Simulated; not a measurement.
# Sn2Ir: what a guessed cell relaxes into, part 2 of 3

Aim: relax a trial structure of Sn2Ir and see where it ends, then test the end with a random kick.

DFT PBE, scalar-relativistic, plane waves, PAW. The steps go on from the part before.

## Step 4: Coarse relaxation, continued

The end of the coarse run is made exact in the group found at a tolerance of 0.06 Å and reduced to its primitive cell.

input.yaml reads:

```yaml
crystal:
  lattice:
    - [4.3874483863, 0.0, 0.0]
    - [0.0, 4.3874483863, 0.0]
    - [0.0, 0.0, 3.5585929445]
  atoms:
    - { symbol: Sn, position: [0.0, 0.5, 0.5] }
    - { symbol: Sn, position: [0.5, 0.0, 0.5] }
    - { symbol: Ir, position: [0.0, 0.0, 0.0] }
basis:
  ecutwfc: 420
kpoints:
  mp_grid: { grid: [4, 4, 6] }
hamiltonian:
  xc: pbe
scf:
  occupations: { method: gaussian, width: 0.1 }
  lower_state_search: "off"
output:
  forces: true
  stress: true
  eigenvalues: true
relax:
  adjacent_minimum: "off"
  f_tol: 0.04
  max_steps: 70
  cell: { stress_tol: 0.4 }
```

On the command line:

```
dft run input.yaml --threads 1 --pin off --max-ram 2560MiB --backend cpu --events-out ev --progress --plain --runs-dir out
```

The program printed, shortened:

```text
Warning: RAYON_NUM_THREADS=1 ignored (pool sized by the plan → 1); use --threads N
[...]
Pseudopotentials: kind: paw
Pseudopotential: Sn, paw, valence charge 14, recommended cutoff 420 eV (normal), Sn.paw
Pseudopotential: Ir, paw, valence charge 17, recommended cutoff 420 eV (normal), Ir.paw
Functional definition: PBE
[...]
Crystal: 3 atoms, lattice volume = 68.502 Å³
[...]
[... band rows left out ...]
[...]
--- Relaxed structure (1 steps of the walk, 1 accepted, 1 SCFs on fresh bases) ---
  F+E_penalty+E_count = -23983.37095141 eV   max|allowed force component| = 4.181e-29 eV/Å   (the final SCF, on the basis selected at the relaxed cell)
  cell:  # Å, volume = 68.5019 Å³
    - [4.3874483863, 0.0, 0.0]
    - [0.0, 4.3874483863, 0.0]
    - [0.0, 0.0, 3.5585929445]
  atoms:
    - { symbol: Sn, position: [0.0, 0.5, 0.4999999999999999] }
    - { symbol: Sn, position: [0.5, 0.0, 0.4999999999999999] }
    - { symbol: Ir, position: [0.0, 0.0, 0.0] }
```

Run time: 3.2 s. Hardware: 1 thread of Intel Xeon 6975P-C (Granite Rapids), shared host; peak memory 0.41 GiB.

Step by step:

```
step  energy from step 1 (eV/cell)  largest force component (eV/Å)  pressure (GPa)  volume (Å³)
   1                        0.0000                          0.0000           -0.23        68.50
   2                        0.0000                          0.0000           -0.23        68.50
```

Step 1 is the start. Step 2 repeats the geometry before it on a plane-wave basis chosen anew for that cell, so its energy need not be comparable with the rows above.

|  | before | after | change |
| --- | --- | --- | --- |
| a (Å) | 4.387 | 4.387 | 0.0 % |
| b (Å) | 4.387 | 4.387 | 0.0 % |
| c (Å) | 3.559 | 3.559 | 0.0 % |
| volume (Å³/atom) | 22.83 | 22.83 | 0.0 % |
| shortest distance (Å) | 2.825 | 2.825 | 0.0 % |
| space group (0.01 Å) | P4/mmm | P4/mmm | same |

Forces and stress were held to the start's 16 operations: a distortion of lower symmetry was not tested.

## Step 5: Spin check on a coarse mesh

input.yaml, as its differences from that of step 4:

```diff
@@ -8,3 +8,3 @@
     - { symbol: Sn, position: [0.5, 0.0, 0.5] }
-    - { symbol: Ir, position: [0.0, 0.0, 0.0] }
+    - { symbol: Ir, position: [0.0, 0.0, 0.0], spin: 1.0 }
 basis:
@@ -22,6 +22,4 @@
   eigenvalues: true
-relax:
-  adjacent_minimum: "off"
-  f_tol: 0.04
-  max_steps: 70
-  cell: { stress_tol: 0.4 }
+  populations: true
+magnetization:
+  spin_polarized: true
```

On the command line:

```
dft run input.yaml --threads 1 --pin off --max-ram 2560MiB --backend cpu --events-out ev --progress --plain --runs-dir out
```

The program printed, shortened:

```text
[...]
SCF converged after 16 iterations
Magnetization: -0.0000 μB (22.5000 up, 22.5000 down)
Absolute magnetization: 0.0000 μB (∫|ρ↑−ρ↓|, with the PAW one-centre terms)
Spin contamination: 0.0000 ħ² per cell (⟨S²⟩ above its minimum at these occupations)
Per-site moments (μB) at R_I (Å): [(-3.12247436132005e-8, 1.165144331822558), (-3.1224743488598506e-8, 1.165144331822558), (8.364932067548385e-8, 1.165144331822558)]
[...]
--- Stress (GPa, compression-positive) ---
       -0.274792       0.000000       0.000000
        0.000000      -0.274792       0.000000
        0.000000       0.000000      -0.130614
  P = ⅓ Tr σ = -0.2267 GPa (-2.267 kbar)
--- Band table (eV; the first three rows and the last of 48) ---
[...]
--- Löwdin populations: 3 sites ---
  site symbol       q [e]    m [muB]
     0     Sn     13.9223    -0.0000
     1     Sn     13.9223    -0.0000
     2     Ir     16.9702     0.0000
  spilling = 0.004118 (of n_electrons = 45.000000)
```

It took 4.1 s on 1 thread of Intel Xeon 6975P-C (Granite Rapids), shared host; peak memory 0.44 GiB.

By site:

```
atom  Löwdin electrons
 Sn1             13.92
 Sn2             13.92
 Ir3             16.97
```

The Löwdin counts miss 0.19 of the 45 electrons, which the atomic orbitals do not span, so they are no charges.

The same cell is solved with trial moments on Ir. The largest site moment that stays is 0.00 μB and the cell's total 0.00 μB. The workflow keeps spin only above 0.25 μB on a site, so the next run goes without spin.

## Step 6: Full relaxation

The end of the coarse run is made exact in the group found at a tolerance of 0.06 Å and reduced to its primitive cell.

input.yaml reads:

```yaml
crystal:
  lattice:
    - [4.3874483863, 0.0, 0.0]
    - [0.0, 4.3874483863, 0.0]
    - [0.0, 0.0, 3.5585929445]
  atoms:
    - { symbol: Sn, position: [0.0, 0.5, 0.5] }
    - { symbol: Sn, position: [0.5, 0.0, 0.5] }
    - { symbol: Ir, position: [0.0, 0.0, 0.0] }
basis:
  ecutwfc: 420
kpoints:
  mp_grid: { grid: [10, 10, 14] }
hamiltonian:
  xc: pbe
scf:
  occupations: { method: gaussian, width: 0.1 }
output:
  forces: true
  stress: true
  eigenvalues: true
relax:
  adjacent_minimum: "off"
  f_tol: 0.01
  max_steps: 80
  cell: { stress_tol: 0.05 }
```

On the command line:

```
dft run input.yaml --threads 1 --pin off --max-ram 2560MiB --backend cpu --events-out ev --progress --plain --runs-dir out
```

The program printed:

```text
Warning: RAYON_NUM_THREADS=1 ignored (pool sized by the plan → 1); use --threads N
[... 9 set-up lines as earlier in the session ...]
Crystal: 3 atoms, lattice volume = 68.502 Å³
Basis set: ecut = 420 eV, 1347 PW (Γ), exchange–correlation on 60×60×48 points (8 copies of the dense FFT grid, shifted against one another)
Bands: 27, of which v1, the nominal top of the filled ones, is band 23 counted from 1 (22 counted from 0)
Symmetry: 16 space group operations
Space group: P4/mmm (ITA 123), of the structure as read, at distance tolerance 4.1e-5 Å
k-points: 168 of 1400
[... 8 set-up lines as earlier in the session ...]
SCF iter   1: F=—  HF=-23983.339808 eV  |F-HF|=—  |Δ(HF+E_count)|=         —  Δρ=3.02e-3  dr2=9.18e-3  ethr=1.77e-3  ⟨swp⟩=6.0  Hψ=19302  notcnv=0
preconditioner: auto → LDOS  [metal: Δε(μ)=0.007 eV  Ē_g=16.387 eV  σ=0.100 eV  W_gap=0.04  n_scr=18 (ndim 8)  ℏωp=27.3 eV  f_vac=0.028  D(μ)=1.28/eV (n_scr^D=6)  β→1.0]
SCF iter   2: F=—  HF=-23983.339992 eV  |F-HF|=—  |Δ(HF+E_count)|=   1.84e-4  Δρ=1.70e-3  dr2=2.46e-3  ethr=2.04e-5  ⟨swp⟩=2.0  Hψ=7553  notcnv=0
SCF iter   3: F=—  HF=-23983.339384 eV  |F-HF|=—  |Δ(HF+E_count)|=   6.08e-4  Δρ=3.11e-4  dr2=8.23e-5  ethr=5.47e-6  ⟨swp⟩=2.0  Hψ=5826  notcnv=0  defer=3
SCF iter   4: F=—  HF=-23983.339371 eV  |F-HF|=—  |Δ(HF+E_count)|=   1.27e-5  Δρ=8.92e-5  dr2=6.67e-6  ethr=1.83e-7  ⟨swp⟩=2.0  Hψ=5945  notcnv=0  defer=3
SCF iter   5: F=—  HF=-23983.339371 eV  |F-HF|=—  |Δ(HF+E_count)|=   4.69e-8  Δρ=2.99e-5  dr2=7.25e-7  ethr=1.48e-8  ⟨swp⟩=2.0  Hψ=8115  notcnv=0  defer=3
SCF iter   6: F=-23983.339372 eV  HF=-23983.339372 eV  |F-HF|=1.12e-8  |Δ(HF+E_count)|=   1.02e-7  Δρ=5.53e-6  dr2=2.03e-8  ethr=2.22e-10  ⟨swp⟩=6.9  Hψ=18766  notcnv=0
SCF 1 converged in 6 iterations: F = -23983.339372 eV  dr2 = 2.03e-8
relax step   1: F+E_penalty+E_count = -23983.33937156 eV  Δ(F+E_penalty+E_count) = +0.000e0 eV  max|allowed force component| = 3.234e-29 eV/Å  Δτ_max = 0.0000 Å  P = -0.107 GPa  Ω = 68.502 Å³  (6 SCF iters, dr2 threshold 1.00e-7 eV, accepted)
Crystal: 3 atoms, lattice volume = 68.344 Å³
[... 2 set-up lines as earlier in the session ...]
iter 1 solved again at ethr=5.51e-6 eV; its pass at ethr=3.10e-3 eV (dr2=2.48e-3 eV) is discarded
SCF iter   1: F=—  HF=-23983.356324 eV  |F-HF|=—  |Δ(HF+E_count)|=         —  Δρ=3.06e-3  dr2=2.12e-3  ethr=5.51e-6  ⟨swp⟩=3.1  Hψ=28149  notcnv=0
preconditioner: auto → LDOS  [metal: Δε(μ)=0.012 eV  Ē_g=16.383 eV  σ=0.100 eV  W_gap=0.07  n_scr=18 (ndim 8)  ℏωp=27.3 eV  f_vac=0.028  D(μ)=1.74/eV (n_scr^D=10)  β→1.0]
SCF iter   2: F=—  HF=-23983.356499 eV  |F-HF|=—  |Δ(HF+E_count)|=   1.75e-4  Δρ=8.00e-4  dr2=3.37e-4  ethr=4.72e-6  ⟨swp⟩=2.0  Hψ=8139  notcnv=0
SCF iter   3: F=—  HF=-23983.356408 eV  |F-HF|=—  |Δ(HF+E_count)|=   9.10e-5  Δρ=2.33e-4  dr2=3.40e-5  ethr=7.48e-7  ⟨swp⟩=2.0  Hψ=8312  notcnv=0
SCF iter   4: F=—  HF=-23983.356379 eV  |F-HF|=—  |Δ(HF+E_count)|=   2.93e-5  Δρ=5.27e-5  dr2=1.95e-6  ethr=7.56e-8  ⟨swp⟩=2.3  Hψ=6282  notcnv=0
SCF iter   5: F=-23983.356379 eV  HF=-23983.356379 eV  |F-HF|=2.28e-8  |Δ(HF+E_count)|=   3.28e-7  Δρ=8.88e-6  dr2=7.79e-8  ethr=6.67e-10  ⟨swp⟩=6.1  Hψ=18588  notcnv=0
SCF 2 converged in 5 iterations: F = -23983.356379 eV  dr2 = 7.79e-8
relax step   2: F+E_penalty+E_count = -23983.35637920 eV  Δ(F+E_penalty+E_count) = -1.701e-2 eV  max|allowed force component| = 3.129e-29 eV/Å  Δτ_max = 0.0000 Å  P = +0.228 GPa  Ω = 68.344 Å³  energy of the carried Pulay correction = +7.782e-5 eV  (5 SCF iters, dr2 threshold 3.00e-7 eV, accepted)
Crystal: 3 atoms, lattice volume = 68.657 Å³
iter 1 solved again at ethr=2.26e-7 eV; its pass at ethr=3.10e-3 eV (dr2=1.02e-4 eV) is discarded
SCF iter   1: F=—  HF=-23983.356481 eV  |F-HF|=—  |Δ(HF+E_count)|=         —  Δρ=3.30e-4  dr2=4.73e-5  ethr=2.26e-7  ⟨swp⟩=3.0  Hψ=24024  notcnv=0
preconditioner: auto → LDOS  [metal: Δε(μ)=0.009 eV  Ē_g=16.360 eV  σ=0.100 eV  W_gap=0.05  n_scr=18 (ndim 8)  ℏωp=27.3 eV  f_vac=0.027  D(μ)=1.69/eV (n_scr^D=10)  β→1.0]
SCF iter   2: F=—  HF=-23983.356451 eV  |F-HF|=—  |Δ(HF+E_count)|=   2.99e-5  Δρ=9.78e-5  dr2=4.59e-6  ethr=1.05e-7  ⟨swp⟩=2.0  Hψ=8103  notcnv=0
SCF iter   3: F=—  HF=-23983.356450 eV  |F-HF|=—  |Δ(HF+E_count)|=   1.12e-6  Δρ=3.47e-5  dr2=6.35e-7  ethr=1.02e-8  ⟨swp⟩=2.0  Hψ=8310  notcnv=0
SCF iter   4: F=-23983.356450 eV  HF=-23983.356450 eV  |F-HF|=1.89e-8  |Δ(HF+E_count)|=   2.02e-7  Δρ=8.27e-6  dr2=3.42e-8  ethr=6.67e-10  ⟨swp⟩=5.5  Hψ=16860  notcnv=0
SCF 3 converged in 4 iterations: F = -23983.356450 eV  dr2 = 3.42e-8
relax step   3: F+E_penalty+E_count = -23983.35644957 eV  Δ(F+E_penalty+E_count) = -7.037e-5 eV  max|allowed force component| = 3.063e-29 eV/Å  Δτ_max = 0.0000 Å  P = -0.228 GPa  Ω = 68.657 Å³  energy of the carried Pulay correction = -5.373e-5 eV  (4 SCF iters, dr2 threshold 3.00e-7 eV, accepted)
Crystal: 3 atoms, lattice volume = 68.500 Å³
iter 1 solved again at ethr=2.88e-8 eV; its pass at ethr=3.10e-3 eV (dr2=1.30e-5 eV) is discarded
SCF iter   1: F=—  HF=-23983.356660 eV  |F-HF|=—  |Δ(HF+E_count)|=         —  Δρ=1.08e-4  dr2=1.20e-5  ethr=2.88e-8  ⟨swp⟩=3.0  Hψ=23688  notcnv=0
preconditioner: auto → LDOS  [metal: Δε(μ)=0.010 eV  Ē_g=16.370 eV  σ=0.100 eV  W_gap=0.06  n_scr=18 (ndim 8)  ℏωp=27.3 eV  f_vac=0.027  D(μ)=1.68/eV (n_scr^D=10)  β→1.0]
SCF iter   2: F=—  HF=-23983.356635 eV  |F-HF|=—  |Δ(HF+E_count)|=   2.49e-5  Δρ=2.26e-5  dr2=2.22e-7  ethr=2.68e-8  ⟨swp⟩=2.0  Hψ=5631  notcnv=0
SCF iter   3: F=-23983.356635 eV  HF=-23983.356635 eV  |F-HF|=5.50e-8  |Δ(HF+E_count)|=   1.89e-8  Δρ=1.11e-5  dr2=7.38e-8  ethr=3.19e-10  ⟨swp⟩=6.2  Hψ=19552  notcnv=0
SCF 4 converged in 3 iterations: F = -23983.356635 eV  dr2 = 7.38e-8
relax step   4: F+E_penalty+E_count = -23983.35663534 eV  Δ(F+E_penalty+E_count) = -1.858e-4 eV  max|allowed force component| = 2.682e-29 eV/Å  Δτ_max = 0.0000 Å  P = -0.009 GPa  Ω = 68.500 Å³  energy of the carried Pulay correction = +1.141e-5 eV  (3 SCF iters, dr2 threshold 1.44e-7 eV, accepted)
[... 1 set-up line as earlier in the session ...]
iter 1 solved again at ethr=2.00e-8 eV; its pass at ethr=3.10e-3 eV (dr2=9.02e-6 eV) is discarded
SCF iter   1: F=—  HF=-23983.356678 eV  |F-HF|=—  |Δ(HF+E_count)|=         —  Δρ=1.02e-4  dr2=4.60e-7  ethr=2.00e-8  ⟨swp⟩=4.0  Hψ=33552  notcnv=0
preconditioner: auto → LDOS  [metal: Δε(μ)=0.011 eV  Ē_g=16.371 eV  σ=0.100 eV  W_gap=0.06  n_scr=18 (ndim 8)  ℏωp=27.3 eV  f_vac=0.027  D(μ)=1.68/eV (n_scr^D=10)  β→1.0]
SCF iter   2: F=—  HF=-23983.356706 eV  |F-HF|=—  |Δ(HF+E_count)|=   2.82e-5  Δρ=8.47e-6  dr2=2.83e-8  ethr=1.02e-9  ⟨swp⟩=2.0  Hψ=8320  notcnv=0
SCF iter   3: F=—  HF=-23983.356706 eV  |F-HF|=—  |Δ(HF+E_count)|=   1.24e-8  Δρ=2.86e-6  dr2=3.92e-9  ethr=6.28e-11  ⟨swp⟩=2.0  Hψ=8325  notcnv=0
SCF iter   4: F=—  HF=-23983.356706 eV  |F-HF|=—  |Δ(HF+E_count)|=  2.40e-10  Δρ=3.82e-7  dr2=6.91e-11  ethr=8.72e-12  ⟨swp⟩=2.0  Hψ=7653  notcnv=0
SCF iter   5: F=-23983.356706 eV  HF=-23983.356706 eV  |F-HF|=7.28e-12  |Δ(HF+E_count)|=  6.91e-11  Δρ=9.12e-8  dr2=8.58e-12  ethr=1.00e-12  ⟨swp⟩=6.4  Hψ=19923  notcnv=0
SCF 5 converged in 5 iterations: F = -23983.356706 eV  dr2 = 8.58e-12
relax step   5: F+E_penalty+E_count = -23983.35670610 eV  Δ(F+E_penalty+E_count) = -7.076e-5 eV  max|allowed force component| = 3.050e-29 eV/Å  Δτ_max = 0.0000 Å  P = -0.009 GPa  Ω = 68.500 Å³  stress off target by 9.56e-3 GPa  SCF on the basis re-selected at this cell (its energy is not comparable with the rows above)  (5 SCF iters)
basis re-selected at this cell: Δ(F+E_penalty+E_count) = -7.076e-5 eV, ΔP = +0.000 GPa vs the last step (what re-selecting the basis moved, of the pressure what is left beyond the Pulay correction that the steps carried, after the strain that the cell walked since its last selection, with what the two solves' SCF thresholds leave and, on support functions, any second-order correction that the steps lacked; it is no measure of the basis error at this ecutwfc). This SCF's stress stands 9.56e-3 GPa from its target on what of the cell is left free (relax.cell.stress_tol is 5.00e-2 GPa) and its largest allowed force component is 3.05e-29 eV/Å (relax.f_tol is 1.00e-2 eV/Å): within both
SCF converged after 5 iterations
Free energy (F): -23983.356706 eV
Harris-Foulkes:  -23983.356706 eV  (|F-HF|=7.28e-12)
Internal energy: -23983.348328 eV  (E = F + TS)
E sigma→0 (E₀):  -23983.352517 eV
Entropy (-TS):   -0.008378 eV (-2.793 meV/atom)
Fermi energy:    13.736086 eV
--- Per-component energies (eV) ---
  E_band       = -355.614632
  E_kinetic    = 999.828428
  E_local      = -3549.134905  (includes V_loc(G=0)·N_el)
  E_nonlocal   = 10.874867
  E_hartree    = 1812.049309
  E_xc         = -1032.047144
  E_vxc        = -491.179081  (∫ρ·V_xc dr)
  E_paw        = -17500.997925  (= ΣΔE_a)
  E_vpaw       = -950.102539  (= ΣTr[D̂ρ^β])
  E_aug_tail   = 0.000061  (compensation charges beyond the density's cutoff)
  E_ewald      = -4723.921020
  E_smearing   = -0.008378  (= −TS)
  E_closure    = 0.000000  (closes the sum)
  Σ components = -23983.356706   (vs F -23983.356706, Δ=0.00e0)
--- Forces (eV/Å), atoms counted from 1 ---
  atom   1  Sn     0.00000000    -0.00000000     0.00000000
  atom   2  Sn     0.00000000     0.00000000     0.00000000
  atom   3  Ir    -0.00000000     0.00000000     0.00000000
  max |Σ_I F_I| component: 4.58e-29 eV/Å
--- Stress (GPa, compression-positive) ---
       -0.009561       0.000000       0.000000
        0.000000      -0.009561       0.000000
        0.000000       0.000000      -0.008126
  P = ⅓ Tr σ = -0.0091 GPa (-0.091 kbar)
--- Band table (eV; the first three rows and the last of 168) ---
  k-point 0: bands = ["-77.7749", "-34.7239", "-34.7212", "-34.7212", "-8.1448", "-8.0798", "-8.0003", "-7.9322", "-7.9322", "-7.9203", "-7.8430", "-7.8430", "-7.8077", "-7.7304", "2.3766", "7.3632", "10.3971", "10.9120", "10.9120", "11.7048", "11.9413", "11.9413", "14.7039", "15.5259", "15.5640", "17.9491", "17.9491"]
  k-point 1: bands = ["-77.7748", "-34.7255", "-34.7211", "-34.7211", "-8.1444", "-8.0773", "-7.9959", "-7.9337", "-7.9337", "-7.9161", "-7.8441", "-7.8441", "-7.8053", "-7.7303", "2.4468", "7.4206", "10.4333", "10.6764", "10.6764", "11.7111", "12.2206", "12.2206", "14.5405", "14.5912", "16.2071", "18.0510", "18.0510"]
  k-point 2: bands = ["-77.7748", "-34.7297", "-34.7209", "-34.7209", "-8.1431", "-8.0708", "-7.9831", "-7.9381", "-7.9381", "-7.9051", "-7.8471", "-7.8471", "-7.7980", "-7.7300", "2.6555", "7.5926", "10.2632", "10.2632", "10.4896", "11.7291", "12.7693", "12.7693", "13.4234", "14.2484", "16.5742", "18.3399", "18.3399"]
  k-point 167: bands = ["-77.7743", "-34.7534", "-34.7194", "-34.7194", "-8.0200", "-8.0200", "-7.9975", "-7.9817", "-7.9415", "-7.9415", "-7.8837", "-7.8589", "-7.7414", "-7.7414", "6.4774", "6.4774", "9.6800", "10.7858", "11.0747", "11.0747", "11.2835", "11.8915", "11.9879", "13.7490", "14.1454", "14.1454", "17.8819"]
--- Relaxed structure (4 steps of the walk, 4 accepted, 1 SCFs on fresh bases) ---
  F+E_penalty+E_count = -23983.35670610 eV   max|allowed force component| = 3.050e-29 eV/Å   (the final SCF, on the basis selected at the relaxed cell)
  cell:  # Å, volume = 68.5000 Å³
    - [4.456211777381023, 0.0, 0.0]
    - [0.0, 4.456211777381023, 0.0]
    - [0.0, 0.0, 3.4495219247933093]
  atoms:
    - { symbol: Sn, position: [-3.272221818693596e-36, 0.5, 0.5] }
    - { symbol: Sn, position: [0.5, 4.215307583033237e-37, 0.5] }
    - { symbol: Ir, position: [6.715913776358036e-37, -2.214822628373395e-37, 0.0] }
```

It took 36 s on 1 thread of Intel Xeon 6975P-C (Granite Rapids), shared host; peak memory 0.58 GiB.

The steps of the relaxation:

```
step  E - E(step 1) (eV/cell)  largest force component (eV/Å)  pressure (GPa)  volume (Å³)
   1                   0.0000                          0.0000           -0.11        68.50
   2                  -0.0170                          0.0000            0.23        68.34
   3                  -0.0171                          0.0000           -0.23        68.66
   4                  -0.0173                          0.0000           -0.01        68.50
   5                  -0.0173                          0.0000           -0.01        68.50
```

Step 1 is the start. Step 5 repeats the geometry before it on a plane-wave basis chosen anew for that cell, so its energy need not be comparable with the rows above.

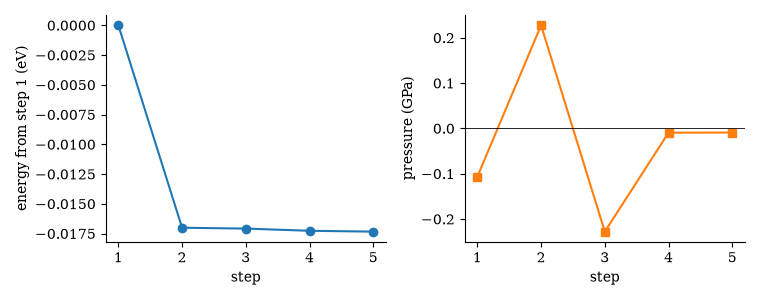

Energy and pressure along the relaxation.

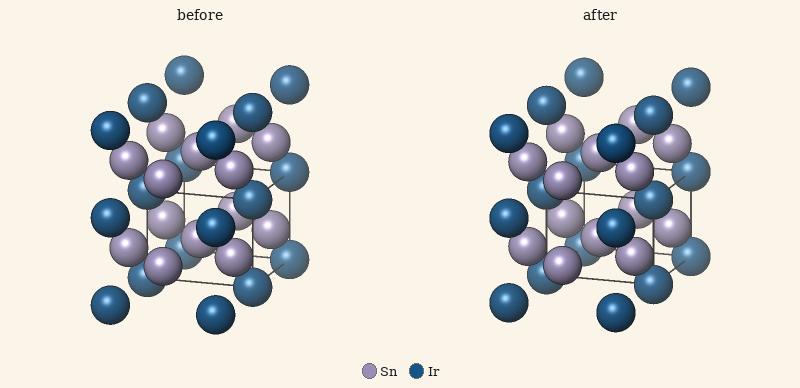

The structure before (left) and after (right) the relaxation, drawn at the same scale.

|  | before | after | change |
| --- | --- | --- | --- |
| a (Å) | 4.387 | 4.456 | +1.6 % |
| b (Å) | 4.387 | 4.456 | +1.6 % |
| c (Å) | 3.559 | 3.450 | -3.1 % |
| volume (Å³/atom) | 22.83 | 22.83 | 0.0 % |
| shortest distance (Å) | 2.825 | 2.818 | -0.2 % |
| space group (0.01 Å) | P4/mmm | P4/mmm | same |

The run keeps the 16 symmetry operations of the start, so it could not have lowered the symmetry.

## Step 7: Variant: xc_grid 2, mp_grid.grid [12, 12, 18], mixing.algorithm msr1, mixing.beta 0.3, mixing.ndim 2

input.yaml reads:

```yaml
crystal:
  lattice:
    - [4.4562117774, 0.0, 0.0]
    - [0.0, 4.4562117774, 0.0]
    - [0.0, 0.0, 3.4495219248]
  atoms:
    - { symbol: Sn, position: [0.0, 0.5, 0.5] }
    - { symbol: Sn, position: [0.5, 0.0, 0.5] }
    - { symbol: Ir, position: [0.0, 0.0, 0.0] }
basis:
  ecutwfc: 420
  xc_grid: 2
kpoints:
  mp_grid: { grid: [12, 12, 18] }
hamiltonian:
  xc: pbe
scf:
  occupations: { method: gaussian, width: 0.1 }
  mixing: { algorithm: msr1, beta: 0.3, ndim: 2 }
output:
  forces: true
  eigenvalues: true
  stress: true
```

On the command line:

```
dft run input.yaml --threads 1 --pin off --max-ram 2560MiB --backend cpu --events-out ev --progress --plain --runs-dir out
```

The program printed, shortened:

```text
Warning: RAYON_NUM_THREADS=1 ignored (pool sized by the plan → 1); use --threads N
[...]
[... 4 set-up lines as earlier in the session ...]
[...]
Crystal: 3 atoms, lattice volume = 68.500 Å³
[...]
Fermi energy:    13.701377 eV
[...]
--- Forces (eV/Å), atoms counted from 1 ---
  atom   1  Sn     0.00000000    -0.00000000     0.00000000
  atom   2  Sn    -0.00000000    -0.00000000     0.00000000
  atom   3  Ir    -0.00000000     0.00000000     0.00000000
[...]
--- Stress (GPa, compression-positive) ---
        0.017442       0.000000       0.000000
        0.000000       0.017442       0.000000
        0.000000       0.000000      -0.136962
  P = ⅓ Tr σ = -0.0340 GPa (-0.340 kbar)
--- Band table (eV; the first three rows and the last of 280) ---
[... band rows left out ...]
[...]
```

Run time: 11 s. Hardware: 1 thread of Intel Xeon 6975P-C (Granite Rapids), shared host; peak memory 0.66 GiB.

```
    run     ending  energy change  pressure (GPa)  gap (eV)  force (eV/Å)  cycles  time
 step 6  converged              0             0.0      0.00          0.00       -  36 s
variant  converged  -0.1 meV/atom             0.0      0.00          0.00       7  11 s
```

Changing the k-point mesh and mixing leaves the energy as it was (-0.1 meV/atom).

## Step 8: Reference for the kick test

input.yaml reads:

```yaml
crystal:
  lattice:
    - [0.0, 0.0, -3.4495219248]
    - [0.0, -4.4562117774, 0.0]
    - [-8.9124235548, 0.0, 0.0]
  atoms:
    - { symbol: Sn, position: [0.5, 0.5, 0.5] }
    - { symbol: Sn, position: [0.5, 0.5, 0.0] }
    - { symbol: Sn, position: [0.5, 1.0, 0.75] }
    - { symbol: Sn, position: [0.5, 1.0, 0.25] }
    - { symbol: Ir, position: [0.0, 0.0, 1.0] }
    - { symbol: Ir, position: [0.0, 0.0, 0.5] }
basis:
  ecutwfc: 420
kpoints:
  mp_grid: { grid: [6, 6, 4] }
hamiltonian:
  xc: pbe
scf:
  occupations: { method: gaussian, width: 0.2 }
  lower_state_search: "off"
output:
  forces: true
  stress: true
  eigenvalues: true
```

On the command line:

```
dft run input.yaml --threads 1 --pin off --max-ram 2560MiB --backend cpu --events-out ev --progress --plain --runs-dir out
```

The program printed, shortened:

```text
[...]
SCF converged after 6 iterations
Free energy (F): -47966.710543 eV
[...]
E sigma→0 (E₀):  -47966.673694 eV
Entropy (-TS):   -0.073697 eV (-12.283 meV/atom)
Fermi energy:    13.722876 eV
[...]
--- Forces (eV/Å), atoms counted from 1 ---
  atom   1  Sn     0.00000000    -0.00000000    -0.00000000
  atom   2  Sn     0.00000000    -0.00000000    -0.00000000
  atom   3  Sn     0.00000000     0.00000000     0.00000000
  atom   4  Sn     0.00000000     0.00000000     0.00000000
  atom   5  Ir    -0.00000000     0.00000000    -0.00000000
  atom   6  Ir     0.00000000     0.00000000     0.00000000
[...]
--- Stress (GPa, compression-positive) ---
       -0.109198       0.000000       0.000000
        0.000000       0.279599       0.000000
        0.000000      -0.000000      -0.379580
  P = ⅓ Tr σ = -0.0697 GPa (-0.697 kbar)
--- Band table (eV; the first three rows and the last of 48) ---
[...]
```

Wall time 11 s (1 thread of Intel Xeon 6975P-C (Granite Rapids), shared host); peak memory 0.59 GiB.

The cell holds 6 atoms, 2 times the relaxed one.

(Continued in part 3 of 3.)
